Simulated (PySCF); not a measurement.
# Run report: C$_{6}$H$_{11}$FO$_{2}$S, NMR shielding calculation

C$_{6}$H$_{11}$FO$_{2}$S, SMILES CS[C@H]1COCO[C@@H]1CF, computed with GIAO LDA/6-31G* NMR shielding, non-relativistic, gas phase (PySCF 2.14.0).

The geometry comes from this level: GFN2-xTB. Figures and captions count atoms from 1; the log counts them from 0 in places.

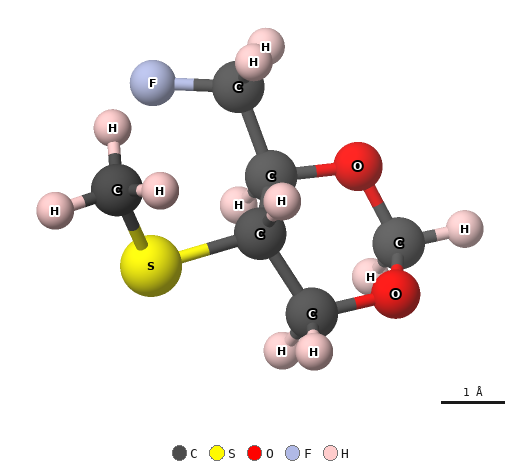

Figure 1. The structure as given in the input (ball-and-stick view, seen at a tilt). Bond lengths as drawn: C–C 1.53 to 1.54 Å, C–F 1.37 Å, C–H 1.08 to 1.11 Å, C–O 1.39 to 1.42 Å and C–S 1.82 to 1.83 Å.

**Input file**
```
{"job": {"xc": "LDA", "basis": "6-31G*", "kind": "nmr", "pop": false}, "charge": 0, "multiplicity": 1}
C     -2.950573     0.263781    -0.265837
S     -1.557723    -0.032011    -1.392639
C     -0.238646    -0.506847    -0.217615
C      0.610561    -1.587851    -0.895739
O      1.728577    -1.926704    -0.104767
C      2.506754    -0.803794     0.155495
O      1.813454     0.179712     0.865843
C      0.681551     0.664714     0.157163
C      0.051428     1.699441     1.089428
F     -0.770393     2.555286     0.410033
H     -2.771999     1.158152     0.320922
H     -3.818984     0.409708    -0.899682
H     -3.096078    -0.606587     0.367245
H     -0.705348    -0.913072     0.682987
H      0.035613    -2.503958    -1.033217
H      0.939297    -1.218699    -1.879979
H      3.334333    -1.122167     0.791921
H      2.889393    -0.377932    -0.795330
H      1.004901     1.168786    -0.770162
H      0.848741     2.296767     1.540638
H     -0.543778     1.220222     1.872821
```

The first line tells a small driver script what to run in PySCF; the rest is the geometry in Å.

Machine: 1 CPU thread, shared host.

Command:
```bash
OMP_NUM_THREADS=1 python <driver script> task.json out
```

**Log**
```
coarse grid: 18224 points
cycle   1  E = -878.3326367476  dE =  1.196e+00  |g| = 9.098e-01  |ddm| = 4.410e+00
cycle   2  E = -877.9785618009  dE =  3.541e-01  |g| = 1.650e+00  |ddm| = 2.782e+00
cycle   3  E = -878.4899855048  dE = -5.114e-01  |g| = 1.960e-01  |ddm| = 1.982e+00
cycle   4  E = -878.4986329784  dE = -8.647e-03  |g| = 6.175e-02  |ddm| = 3.051e-01
cycle   5  E = -878.4994133668  dE = -7.804e-04  |g| = 2.306e-02  |ddm| = 8.852e-02
cycle   6  E = -878.4995176544  dE = -1.043e-04  |g| = 7.781e-03  |ddm| = 3.367e-02
cycle   7  E = -878.4995321712  dE = -1.452e-05  |g| = 1.496e-03  |ddm| = 9.204e-03
cycle   8  E = -878.4995327033  dE = -5.321e-07  |g| = 5.567e-04  |ddm| = 2.483e-03
final grid: 172112 points
cycle   9  E = -878.4272938213  dE = -6.376e-05  |g| = 7.208e-03  |ddm| = 4.083e-02
cycle  10  E = -878.4272769268  dE =  1.689e-05  |g| = 1.142e-02  |ddm| = 1.803e-02
cycle  11  E = -878.4273063789  dE = -2.945e-05  |g| = 1.813e-03  |ddm| = 1.114e-02
cycle  12  E = -878.4273070479  dE = -6.690e-07  |g| = 3.429e-04  |ddm| = 2.403e-03
cycle  13  E = -878.4273070721  dE = -2.426e-08  |g| = 1.087e-04  |ddm| = 4.208e-04
cycle  14  E = -878.4273070749  dE = -2.745e-09  |g| = 3.398e-05  |ddm| = 1.583e-04
cycle  15  E = -878.4273070751  dE = -2.331e-10  |g| = 8.799e-06  |ddm| = 3.924e-05
```

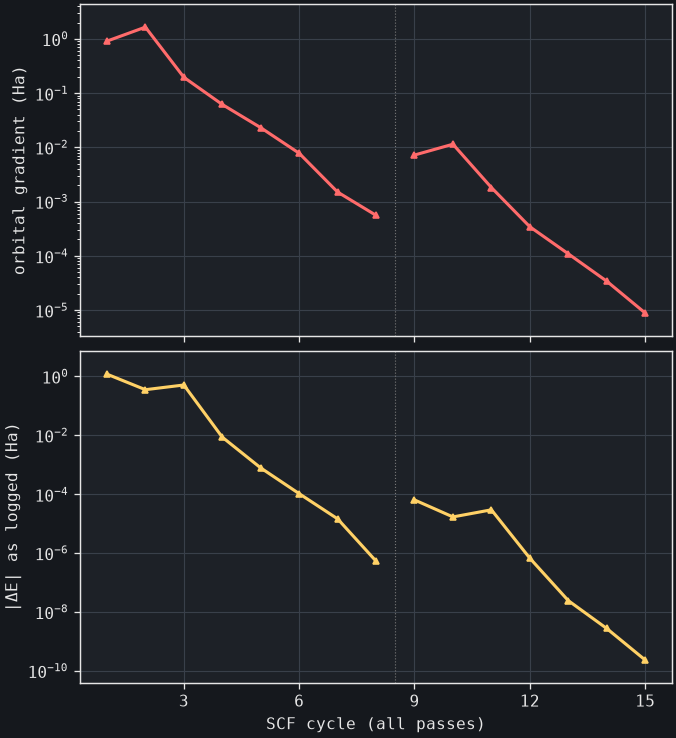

Figure 2. Convergence of the self-consistent field: orbital gradient and size of the energy change against the SCF cycle. The dotted line marks the change from a coarse to the final integration grid. The first 8 cycles use a coarse grid, the final grid takes over at cycle 9, and the field converges after 15 cycles in all.

```
converged SCF energy = -878.4273070751

GIAO shielding tensors (ppm)
atom      isotropic    diamagn.    paramagn.     s11        s22        s33       span
  0 C      173.707     252.580     -78.872    153.529    171.039    196.553     43.024
  1 S      565.732    1056.689    -490.957    437.948    478.559    780.690    342.742
  2 C      139.209     250.729    -111.520    122.482    134.728    160.417     37.935
  3 C      123.531     246.437    -122.906     96.314    107.601    166.677     70.364
  4 O      252.745     390.889    -138.145    190.283    258.737    309.214    118.931
  5 C       98.316     242.897    -144.581     74.799    101.367    118.782     43.983
  6 O      244.335     392.434    -148.099    183.526    254.849    294.630    111.104
  7 C      110.273     244.148    -133.876     87.788    102.420    140.610     52.821
  8 C      105.241     244.676    -139.435     73.406     91.198    151.119     77.712
  9 F      432.550     469.250     -36.700    392.224    427.450    477.976     85.751
 10 H       29.295      30.457      -1.163     22.647     30.035     35.202     12.555
 11 H       30.252      29.011       1.241     25.254     26.894     38.608     13.354
 12 H       29.905      30.490      -0.584     24.819     28.191     36.706     11.887
 13 H       29.311      33.102      -3.791     26.300     29.925     31.707      5.407
 14 H       27.350      29.242      -1.893     22.654     28.515     30.881      8.228
 15 H       28.451      29.930      -1.479     23.362     30.235     31.757      8.395
 16 H       26.510      27.469      -0.959     22.184     25.661     31.685      9.501
 17 H       26.721      28.362      -1.641     21.835     26.505     31.823      9.988
 18 H       27.804      30.520      -2.715     24.666     28.940     29.807      5.141
 19 H       26.803      28.139      -1.336     22.472     28.202     29.735      7.262
 20 H       26.911      30.190      -3.279     24.100     27.285     29.348      5.248
```

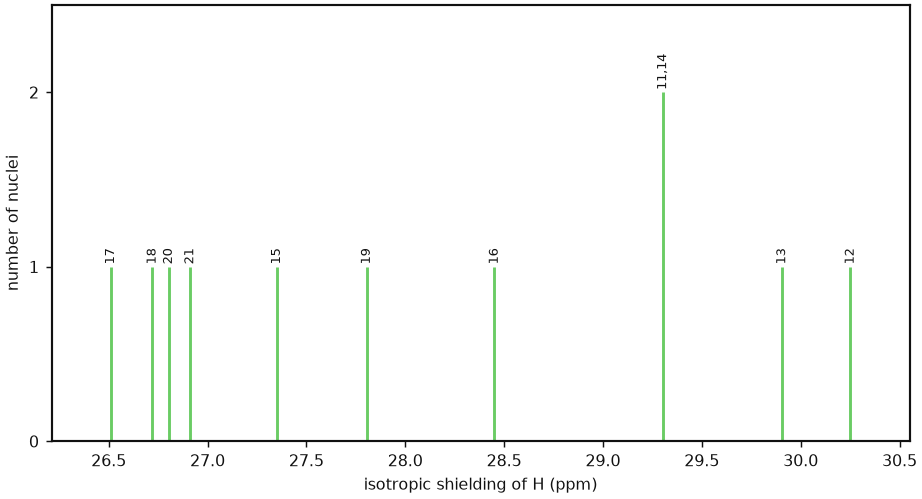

Figure 3. Isotropic shieldings of the hydrogen nuclei in this fixed geometry, labelled by atom number; shielding grows to the right, so chemical shift grows to the left. The least shielded is H17 (26.5 ppm), the most shielded H12 (30.3 ppm).

**Summary**

| quantity | value |
| --- | --- |
| outcome | converged |
| total energy | −878.427307 hartree |
| HOMO | −5.11 eV |
| LUMO | −0.11 eV |
| dipole moment | 1.00 D |
| isotropic shielding, C | 98.3 to 173.7 ppm |
| isotropic shielding, S | 565.7 ppm |
| isotropic shielding, O | 244.3 to 252.7 ppm |
| isotropic shielding, F | 432.6 ppm |
| isotropic shielding, H | 26.5 to 30.3 ppm |
| wall time | 57 s |
| peak memory | 0.72 GiB |

Hardware used: one thread of Arm Neoverse N1. The machine was shared with other jobs.
